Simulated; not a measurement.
Geometry relaxation of CH₄AlBrCl₂

- system: CH₄AlBrCl₂
- method: RKS PBE-D4/def2-SVP

It belongs to a series of runs on one base structure; here: end point A relaxed. Figures and captions count atoms from 1; the log counts them from 0 in places.

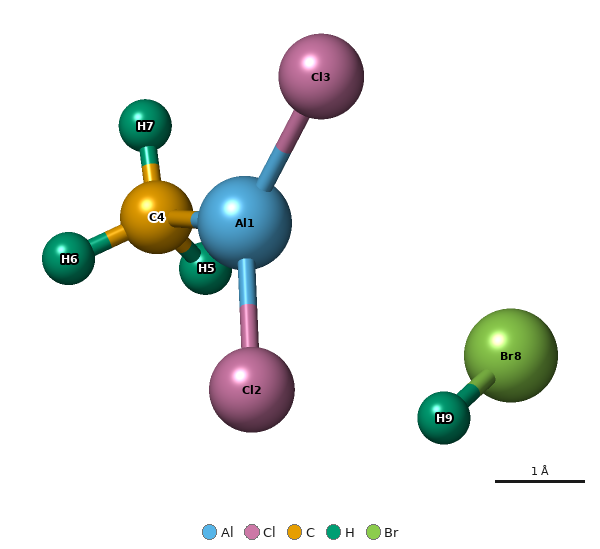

Figure 1. The input geometry (ball-and-stick view, seen at a tilt; atoms are numbered from 1 in the order of the input). Sticks mark near contacts.

**The input**
```yaml
crystal:
  periodic: [false, false, false]
  atoms:
    - { symbol: Al, position_ang: [0.034933, 0.254425, -0.053297] }
    - { symbol: Cl, position_ang: [0.068682, 0.543723, 2.130615] }
    - { symbol: Cl, position_ang: [1.904053, 0.45455, -1.006552] }
    - { symbol: C, position_ang: [-1.671587, 0.032176, -0.961179] }
    - { symbol: H, position_ang: [-2.092207, -0.964715, -0.705528] }
    - { symbol: H, position_ang: [-2.40074, 0.79873, -0.624929] }
    - { symbol: H, position_ang: [-1.575716, 0.091988, -2.064238] }
    - { symbol: Br, position_ang: [0.395671, -3.135492, 1.123509] }
    - { symbol: H, position_ang: [0.375011, -2.006886, 2.1277] }
basis:
  gaussian: { orbitals: def2-SVP }
hamiltonian:
  xc: pbe
  dispersion: d4
relax:
  f_tol: 0.03
  max_steps: 50
output:
  orbitals: {}
```

Hardware: 4 threads of Arm Neoverse V1, 24 GiB of memory available, shared host.

Launched with:
```bash
dft run input.yaml --threads 4 --pin off --max-ram 5120MiB --backend cpu --events-out ev --progress --plain --runs-dir out
```

**What the program printed**
```
The last accepted step is kept in [file] (removed where the run ends without a failure and the disk answers)
Engine: dft, aarch64-unknown-linux-gnu
Functional definition: PBE
  parameter kappa = 0.804
  parameter beta = 0.06672455060314922
  exchange = pbe_x(kappa = kappa, mu = beta*pi^2/3)
  correlation = pbe_c(beta = beta)
1318 factors; their error is unknown
mean field evaluation 1: about -102741.8083 eV, gradient 5.6e1 eV
mean field evaluation 2: about -102727.4024 eV, gradient 8.1e1 eV
mean field evaluation 4: about -102749.6940 eV, gradient 6.0e0 eV
mean field evaluation 8: about -102749.7873 eV, gradient 3.4e-1 eV
mean field evaluation 16: about -102749.6847 eV, gradient 4.0e-4 eV
mean field -102749.68472974 eV, -3775.9812675800 hartree, gradient 4.1e-5 eV, S^2 0.000000; 0 other end points of the search recorded, 0 dependent functions left out
the calculation of the forces begins
reference -102749.68476894 eV, -3775.9812690208 hartree; 46, 46 occupied and 74, 74 virtual orbitals, 1318 factors
relax step   1: F+E_penalty+E_count = -102749.92351838 eV  Δ(F+E_penalty+E_count) = +0.000e0 eV  max|allowed force component| = 1.100e0 eV/Å  Δτ_max = 0.0000 Å  (27 SCF iters, accepted)
these checks for a lower state are left out or cut short: starts, cluster_reference, orbital_swaps, neighbouring_geometries, increment
1318 factors; their error is unknown
mean field -102749.78712977 eV, -3775.9850307120 hartree, gradient 8.6e-6 eV, S^2 0.000000; 0 other end points of the search recorded, 0 dependent functions left out
[... from here on the field's lines of each further geometry are left out, up to the last ...]
relax step   2: F+E_penalty+E_count = -102750.03895895 eV  Δ(F+E_penalty+E_count) = -1.154e-1 eV  max|allowed force component| = 2.085e-1 eV/Å  Δτ_max = 0.1946 Å  (27 SCF iters, accepted)
relax step   3: F+E_penalty+E_count = -102750.08515471 eV  Δ(F+E_penalty+E_count) = -4.620e-2 eV  max|allowed force component| = 2.876e-1 eV/Å  Δτ_max = 0.1946 Å  (27 SCF iters, accepted)
relax step   4: F+E_penalty+E_count = -102750.12370033 eV  Δ(F+E_penalty+E_count) = -3.855e-2 eV  max|allowed force component| = 1.745e-1 eV/Å  Δτ_max = 0.1908 Å  (26 SCF iters, accepted)
relax step   5: F+E_penalty+E_count = -102750.12667876 eV  Δ(F+E_penalty+E_count) = -2.978e-3 eV  max|allowed force component| = 1.376e-1 eV/Å  Δτ_max = 0.0901 Å  (26 SCF iters, accepted)
relax step   6: F+E_penalty+E_count = -102750.13250009 eV  Δ(F+E_penalty+E_count) = -5.821e-3 eV  max|allowed force component| = 7.260e-2 eV/Å  Δτ_max = 0.0305 Å  (26 SCF iters, accepted)
relax step   7: F+E_penalty+E_count = -102750.13509629 eV  Δ(F+E_penalty+E_count) = -2.596e-3 eV  max|allowed force component| = 2.228e-1 eV/Å  Δτ_max = 0.1245 Å  (25 SCF iters, accepted)
relax step   8: F+E_penalty+E_count = -102750.13802039 eV  Δ(F+E_penalty+E_count) = -2.924e-3 eV  max|allowed force component| = 2.989e-1 eV/Å  Δτ_max = 0.0971 Å  (26 SCF iters, accepted)
relax step   9: F+E_penalty+E_count = -102750.14276652 eV  Δ(F+E_penalty+E_count) = -4.746e-3 eV  max|allowed force component| = 5.103e-2 eV/Å  Δτ_max = 0.0177 Å  (27 SCF iters, accepted)
relax step  10: F+E_penalty+E_count = -102750.14429035 eV  Δ(F+E_penalty+E_count) = -1.524e-3 eV  max|allowed force component| = 3.866e-2 eV/Å  Δτ_max = 0.0479 Å  (26 SCF iters, accepted)
relax step  11: F+E_penalty+E_count = -102750.14168048 eV  Δ(F+E_penalty+E_count) = +2.610e-3 eV  max|allowed force component| = 3.357e-1 eV/Å  Δτ_max = 0.1565 Å  (25 SCF iters, rejected (line search))
relax step  12: F+E_penalty+E_count = -102750.14553701 eV  Δ(F+E_penalty+E_count) = -1.247e-3 eV  max|allowed force component| = 7.103e-2 eV/Å  Δτ_max = 0.0782 Å  (26 SCF iters, accepted)
relax step  13: F+E_penalty+E_count = -102750.14579643 eV  Δ(F+E_penalty+E_count) = -2.594e-4 eV  max|allowed force component| = 1.946e-1 eV/Å  Δτ_max = 0.0962 Å  (26 SCF iters, accepted)
relax step  14: F+E_penalty+E_count = -102750.14777844 eV  Δ(F+E_penalty+E_count) = -1.982e-3 eV  max|allowed force component| = 4.668e-2 eV/Å  Δτ_max = 0.0185 Å  (27 SCF iters, accepted)
relax step  15: F+E_penalty+E_count = -102750.14836556 eV  Δ(F+E_penalty+E_count) = -5.871e-4 eV  max|allowed force component| = 7.268e-3 eV/Å  Δτ_max = 0.0250 Å  (26 SCF iters, accepted)
relax step  16: F+E_penalty+E_count = -102750.14857726 eV  Δ(F+E_penalty+E_count) = -2.117e-4 eV  max|allowed force component| = 3.089e-2 eV/Å  Δτ_max = 0.0410 Å  (26 SCF iters, accepted)
the calculation of the forces begins
reference -102749.87670633 eV, -3775.9883225897 hartree; 46, 46 occupied and 74, 74 virtual orbitals, 1318 factors
relax step  17: F+E_penalty+E_count = -102750.14860075 eV  Δ(F+E_penalty+E_count) = -2.349e-5 eV  max|allowed force component| = 2.094e-2 eV/Å  Δτ_max = 0.0146 Å  (27 SCF iters, accepted)
```

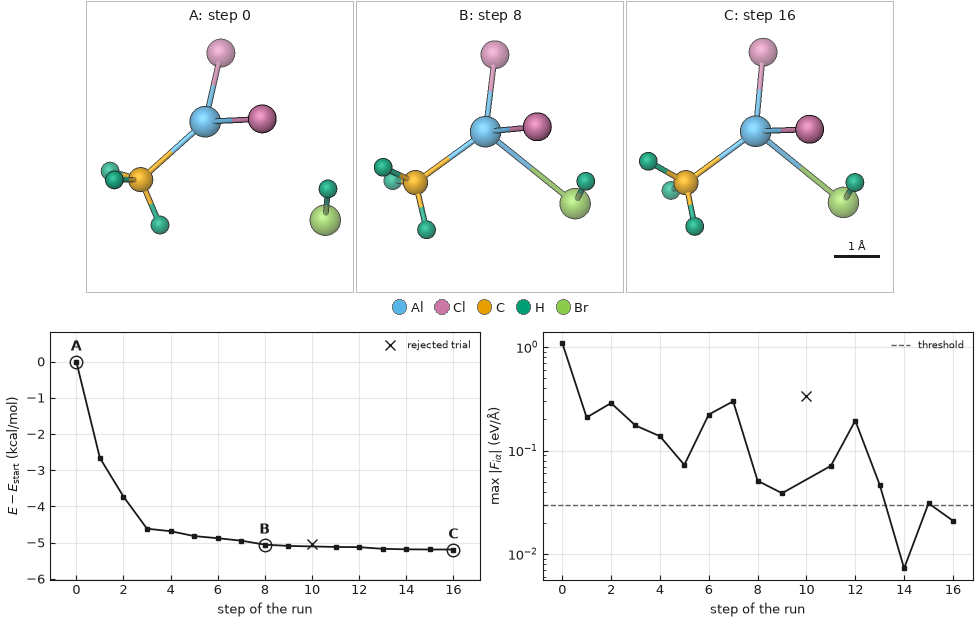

Figure 2. Frames of the relaxation (ball-and-stick view, seen at a tilt) above the curves, on which the letters mark them (the first geometry is step 0 here and step 1 in the log).

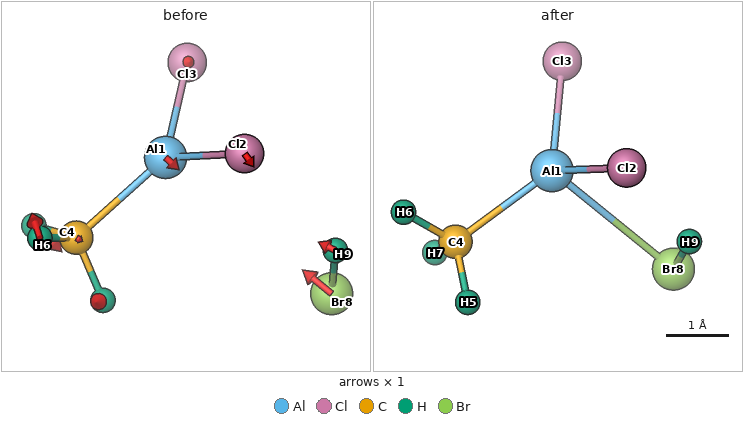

Figure 3. Before (left) and after (right) the relaxation, at one scale (ball-and-stick view, seen at a tilt). The red arrows give the displacements, at true length. After 16 geometry steps the energy has fallen by 5.19 kcal/mol. The largest force component goes from 1.1 to 0.021 eV/Å. The line search rejected the trial step at point 10 (counted from 0) and went back. The largest move after the best rigid fit is that of H7, 0.67 Å. Largest moves by element: H 0.67 Å, Br 0.65 Å, Al 0.32 Å, Cl 0.28 Å, C 0.13 Å. Among the contacts that change: Al1–Br8 3.606 → 2.739 Å, Br8–H9 1.511 → 1.483 Å, Al1–Cl2 2.203 → 2.189 Å, Al1–Cl3 2.108 → 2.121 Å. New bonds form: Al1–Br8 (3.61 → 2.74 Å). Among the angles that change: Al1–C4–H5 109.1° → 111.7°, Cl3–Al1–C4 125.3° → 123.0°. (Atoms are counted from 1 in the order of the input.)

```
1318 factors; their error is unknown
mean field -102749.87666930 eV, -3775.9883212288 hartree, gradient 1.7e-5 eV, S^2 0.000000; 1 other end points of the search recorded, 0 dependent functions left out
the calculation of the forces begins
reference -102749.87670633 eV, -3775.9883225897 hartree; 46, 46 occupied and 74, 74 virtual orbitals, 1318 factors
Total energy: -102750.14863778 eV, -3775.9983158862 hartree
Atom 0 at     0.027378    -0.028049     0.091967 Å, force     0.002586     0.009595     0.006118 eV/Å
Atom 1 at    -0.015091     0.272883     2.260259 Å, force     0.000422    -0.010059    -0.009733 eV/Å
Atom 2 at     1.852875     0.582235    -0.798963 Å, force     0.002063    -0.000992    -0.001445 eV/Å
Atom 3 at    -1.657017    -0.071441    -0.873864 Å, force    -0.020937     0.012511    -0.008357 eV/Å
Atom 4 at    -2.433086    -0.636616    -0.318884 Å, force     0.008948     0.003419    -0.005566 eV/Å
Atom 5 at    -2.033641     0.963014    -1.025131 Å, force     0.008102    -0.018679     0.003109 eV/Å
Atom 6 at    -1.532766    -0.532145    -1.875360 Å, force    -0.000522     0.001060     0.008661 eV/Å
Atom 7 at     0.476944    -2.671415     0.652431 Å, force    -0.001616     0.005731     0.003227 eV/Å
Atom 8 at     0.352505    -1.809966     1.853647 Å, force     0.000954    -0.002585     0.003985 eV/Å
Dipole moment:    -0.286136    -0.393245    -0.010523 e Å
```

**Trajectory as extended XYZ (Å, eV, eV/Å), 12 of the 17 frames kept, from step=1 to step=17**
```
9
Properties=species:S:1:pos:R:3:forces:R:3 step=1 energy=-102749.92352
Al    0.0349    0.2544   -0.0533   -0.0698  -0.0611   0.7648
Cl    0.0687    0.5437    2.1306    0.0089  -0.1899  -0.7513
Cl    1.9041    0.4546   -1.0066    0.0041   0.0058  -0.0056
C    -1.6716    0.0322   -0.9612    0.0228  -0.0580   0.0080
H    -2.0922   -0.9647   -0.7055    0.0159   0.0515   0.0062
H    -2.4007    0.7987   -0.6249    0.0268  -0.0167   0.0126
H    -1.5757    0.0920   -2.0642    0.0352   0.0066   0.0333
Br    0.3957   -3.1355    1.1235   -0.0431   1.1000   0.7671
H     0.3750   -2.0069    2.1277   -0.0007  -0.8381  -0.8350
9
Properties=species:S:1:pos:R:3:forces:R:3 step=2 energy=-102750.03896
Al    0.0384    0.1735   -0.0185   -0.0440  -0.2085   0.1790
Cl    0.0772    0.4435    2.1245   -0.0032   0.0779  -0.0926
Cl    1.9016    0.4090   -0.9780    0.0336   0.0222  -0.0179
C    -1.6631    0.0035   -0.9421    0.0138  -0.0094   0.0099
H    -2.1066   -0.9876   -0.7085   -0.0033   0.0284  -0.0075
H    -2.3776    0.7799   -0.5969    0.0157  -0.0156   0.0019
H    -1.5525    0.0870   -2.0423    0.0145  -0.0102   0.0318
Br    0.3691   -2.9512    1.0671   -0.0177   0.1305  -0.0774
H     0.3515   -1.8890    2.0609   -0.0094  -0.0153  -0.0272
9
Properties=species:S:1:pos:R:3:forces:R:3 step=4 energy=-102750.12370
Al    0.0510    0.0121    0.0507   -0.0246  -0.1239  -0.1243
Cl    0.0773    0.4637    2.1658   -0.0135   0.0817   0.1745
Cl    1.9078    0.3349   -0.9147    0.0505   0.0436  -0.0311
C    -1.6460   -0.0591   -0.8964   -0.0543   0.0202   0.0333
H    -2.1593   -1.0166   -0.6658   -0.0143   0.0511  -0.0261
H    -2.3207    0.7659   -0.5819    0.0423  -0.0259  -0.0248
H    -1.5018    0.0043   -1.9940   -0.0088  -0.0078   0.0088
Br    0.3251   -2.6635    0.8167    0.0240  -0.0293   0.0299
H     0.3047   -1.7731    1.9857   -0.0015  -0.0096  -0.0403
9
Properties=species:S:1:pos:R:3:forces:R:3 step=5 energy=-102750.12668
Al    0.0362   -0.0468    0.0698    0.0066   0.1265  -0.1376
Cl    0.0421    0.4691    2.1823   -0.0009  -0.1054   0.0293
Cl    1.8890    0.3405   -0.8924    0.0020  -0.0061   0.0087
C    -1.6548   -0.0556   -0.8960   -0.0961  -0.0956   0.0563
H    -2.2339   -0.9716   -0.6427    0.0142   0.1046  -0.0470
H    -2.2830    0.8221   -0.6237    0.0981  -0.0730  -0.0135
H    -1.4907   -0.0402   -1.9936   -0.0069  -0.0120   0.0410
Br    0.3935   -2.6912    0.8129   -0.0204   0.0527   0.0121
H     0.3396   -1.7579    1.9494    0.0034   0.0083   0.0508
9
Properties=species:S:1:pos:R:3:forces:R:3 step=7 energy=-102750.13510
Al    0.0396   -0.0162    0.0525    0.0160  -0.1347   0.2228
Cl    0.0279    0.3870    2.2097   -0.0059   0.0021  -0.1329
Cl    1.8899    0.4185   -0.8741    0.0645   0.0479  -0.0383
C    -1.6506   -0.0736   -0.8929   -0.0705   0.1196  -0.0754
H    -2.2987   -0.9018   -0.5497   -0.0145  -0.0579   0.0681
H    -2.2008    0.8735   -0.7126   -0.0287   0.0247  -0.0071
H    -1.5096   -0.1744   -1.9872    0.0372  -0.0171  -0.0204
Br    0.4000   -2.6820    0.7847    0.0121  -0.0138  -0.0468
H     0.3403   -1.7625    1.9358   -0.0102   0.0293   0.0300
9
Properties=species:S:1:pos:R:3:forces:R:3 step=8 energy=-102750.13802
Al    0.0352   -0.0442    0.0597    0.0378  -0.0467   0.1832
Cl    0.0058    0.3542    2.2213    0.0030  -0.0162  -0.1124
Cl    1.8819    0.4521   -0.8530    0.0163   0.0257  -0.0186
C    -1.6543   -0.0765   -0.8891   -0.2989   0.0222  -0.1286
H    -2.3569   -0.8498   -0.4919    0.2031   0.2011  -0.0782
H    -2.1508    0.9182   -0.7742    0.0673  -0.1903  -0.0432
H    -1.5086   -0.2565   -1.9802   -0.0284   0.0155   0.2035
Br    0.4316   -2.6692    0.7545    0.0131  -0.0437  -0.0312
H     0.3542   -1.7596    1.9190   -0.0133   0.0324   0.0255
9
Properties=species:S:1:pos:R:3:forces:R:3 step=10 energy=-102750.14429
Al    0.0387   -0.0367    0.0695    0.0108   0.0003   0.0267
Cl    0.0094    0.3432    2.2252    0.0031  -0.0088  -0.0112
Cl    1.8807    0.4836   -0.8450   -0.0062   0.0049  -0.0002
C    -1.6528   -0.0734   -0.8834   -0.0073   0.0190   0.0071
H    -2.3504   -0.8163   -0.4483   -0.0077  -0.0105   0.0184
H    -2.1426    0.9207   -0.8243   -0.0043   0.0258  -0.0056
H    -1.5055   -0.3141   -1.9544    0.0037  -0.0198  -0.0387
Br    0.4222   -2.6695    0.7264    0.0147  -0.0142   0.0039
H     0.3383   -1.7689    1.9004   -0.0067   0.0031  -0.0006
9
Properties=species:S:1:pos:R:3:forces:R:3 step=11 energy=-102750.14168 accepted=F
Al    0.0370   -0.0219    0.0813    0.0224   0.0046  -0.0109
Cl    0.0058    0.2929    2.2473   -0.0053   0.0031   0.0059
Cl    1.8699    0.5612   -0.8149   -0.0156  -0.0117   0.0057
C    -1.6523   -0.0706   -0.8766   -0.2201   0.0071  -0.1775
H    -2.3883   -0.7201   -0.3412    0.1547   0.1845  -0.1719
H    -2.0891    0.9593   -0.9554    0.1261  -0.3256   0.0192
H    -1.5125   -0.4657   -1.9160   -0.0714   0.1258   0.3357
Br    0.4353   -2.6765    0.6768    0.0087   0.0349   0.0173
H     0.3323   -1.7900    1.8647    0.0005  -0.0226  -0.0235
9
Properties=species:S:1:pos:R:3:forces:R:3 step=13 energy=-102750.14580
Al    0.0372   -0.0259    0.0843   -0.0248   0.0005  -0.0561
Cl   -0.0178    0.2915    2.2474    0.0194   0.0022   0.0228
Cl    1.8690    0.5516   -0.8176   -0.0114  -0.0003   0.0197
C    -1.6534   -0.0694   -0.8752   -0.0978  -0.0231  -0.0877
H    -2.3971   -0.7022   -0.3383    0.0937   0.1145  -0.1040
H    -2.0746    0.9608   -0.9610    0.0628  -0.1809   0.0046
H    -1.5198   -0.4733   -1.9067   -0.0437   0.0832   0.1946
Br    0.4567   -2.6723    0.6710    0.0015   0.0334   0.0339
H     0.3379   -1.7923    1.8624    0.0004  -0.0294  -0.0277
9
Properties=species:S:1:pos:R:3:forces:R:3 step=14 energy=-102750.14778
Al    0.0324   -0.0283    0.0799    0.0095  -0.0037   0.0089
Cl    0.0005    0.2927    2.2448   -0.0162   0.0048   0.0122
Cl    1.8693    0.5526   -0.8070   -0.0060   0.0011  -0.0160
C    -1.6572   -0.0707   -0.8791   -0.0240  -0.0139  -0.0139
H    -2.4029   -0.7025   -0.3524    0.0262   0.0333  -0.0260
H    -2.0771    0.9555   -0.9590    0.0170  -0.0376  -0.0023
H    -1.5258   -0.4643   -1.9093   -0.0080   0.0184   0.0467
Br    0.4584   -2.6710    0.6780   -0.0025  -0.0002   0.0002
H     0.3404   -1.7954    1.8702    0.0042  -0.0021  -0.0099
9
Properties=species:S:1:pos:R:3:forces:R:3 step=16 energy=-102750.14858
Al    0.0290   -0.0278    0.0892   -0.0025  -0.0003   0.0076
Cl   -0.0152    0.2732    2.2574    0.0022   0.0032  -0.0020
Cl    1.8550    0.5767   -0.8043    0.0032   0.0016   0.0006
C    -1.6565   -0.0708   -0.8748   -0.0275   0.0162  -0.0161
H    -2.4274   -0.6480   -0.3245    0.0128   0.0081  -0.0090
H    -2.0412    0.9630   -1.0132    0.0133  -0.0309   0.0038
H    -1.5313   -0.5193   -1.8821   -0.0020   0.0056   0.0184
Br    0.4750   -2.6697    0.6583    0.0000  -0.0027   0.0001
H     0.3507   -1.8089    1.8601    0.0004  -0.0009  -0.0034
9
Properties=species:S:1:pos:R:3:forces:R:3 step=17 energy=-102750.14860
Al    0.0274   -0.0280    0.0920    0.0026   0.0096   0.0061
Cl   -0.0151    0.2729    2.2603    0.0004  -0.0101  -0.0097
Cl    1.8529    0.5822   -0.7990    0.0021  -0.0010  -0.0014
C    -1.6570   -0.0714   -0.8739   -0.0209   0.0125  -0.0084
H    -2.4331   -0.6366   -0.3189    0.0089   0.0034  -0.0056
H    -2.0336    0.9630   -1.0251    0.0081  -0.0187   0.0031
H    -1.5328   -0.5321   -1.8754   -0.0005   0.0011   0.0087
Br    0.4769   -2.6714    0.6524   -0.0016   0.0057   0.0032
H     0.3525   -1.8100    1.8536    0.0010  -0.0026   0.0040
```

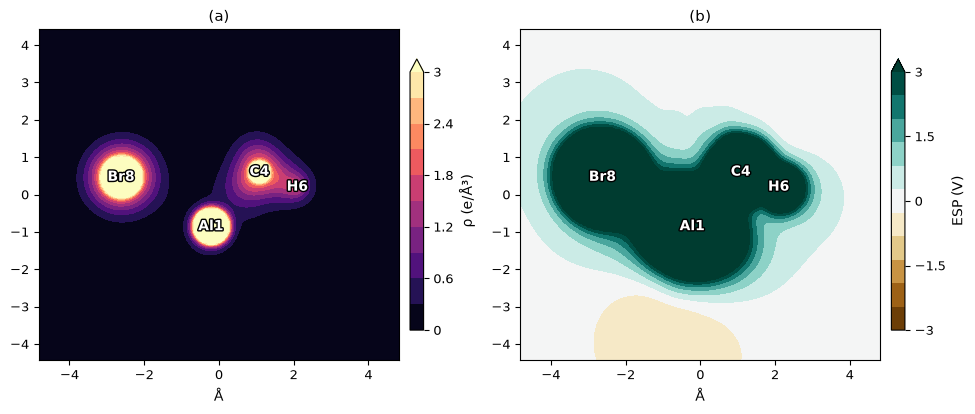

Figure 4. (a) total electron density; (b) electrostatic potential on the plane of atoms C4, Al1 and Br8. The section cuts through Al, C, H and Br sites. C–Al (1.94 Å): ρ is about 0.73 e/Å³ halfway. Al–Br (2.74 Å): ρ is about 0.25 e/Å³ halfway, with its minimum of 0.17 e/Å³ about 1.0 Å from Al. C–H (1.11 Å): ρ at the midpoint is about 1.8 e/Å³.

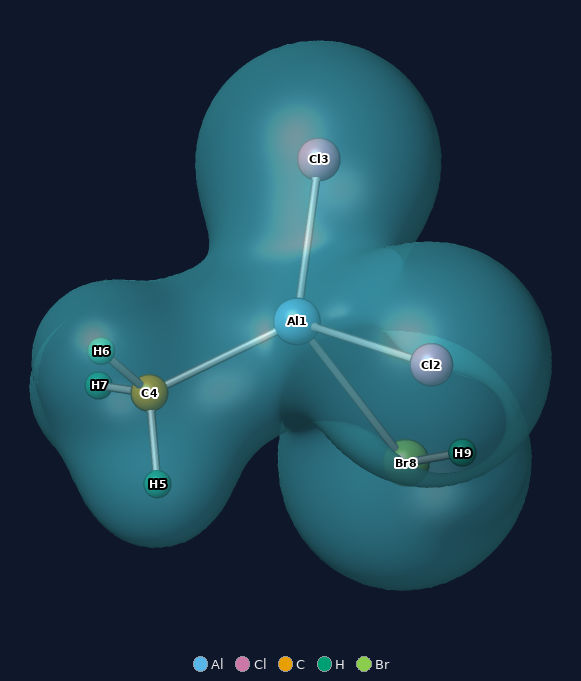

Figure 5. Isosurface of the total electron density at 0.1 e/Å³ (cyan), seen at a tilt. At this value the surface is in one piece. On the grid the lowest density along these lines, outside the cores, is 0.62 e/Å³ (C–Al, 1.94 Å), 0.47 e/Å³ (Al–Cl, 2.12 Å), 0.17 e/Å³ (Al–Br, 2.74 Å) and 1.7 e/Å³ (C–H, 1.11 Å).

**Summary**

| quantity | value |
| --- | --- |
| outcome | converged |
| total energy | −102750.1486 eV |
| mean-field energy | −102749.8767 eV |
| largest force (length of the vector) at the end | 0.026 eV/Å |
| wall time | 27 s (CPU time 1.7 min) |
| peak memory | 0.18 GiB |
